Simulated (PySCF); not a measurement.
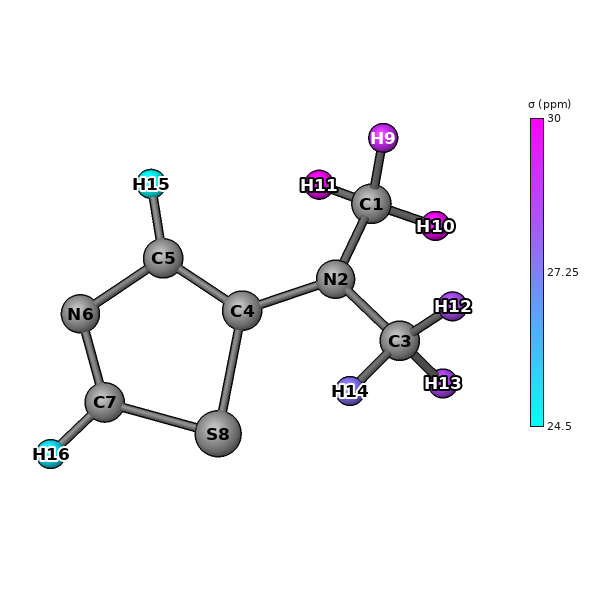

Atoms are coloured by their isotropic NMR shieldings (H only, the others grey). Geometry: a frame of a GFN2-xTB molecular-dynamics simulation, not a minimum. Level of theory: GIAO PBE0/pcSseg-1 NMR shielding, non-relativistic, gas phase (PySCF 2.14.0).

Give the isotropic NMR shieldings of the H atoms atom by atom.

```tsv
atom	σ (ppm)
H9	29.04
H10	29.88
H11	29.98
H12	28.32
H13	28.43
H14	27.43
H15	24.51
H16	25.03
```

The PBE0/pcSseg-1 NMR shielding run behind this (16 atoms in its input) took 66 s of wall time on one thread (processor not recorded).
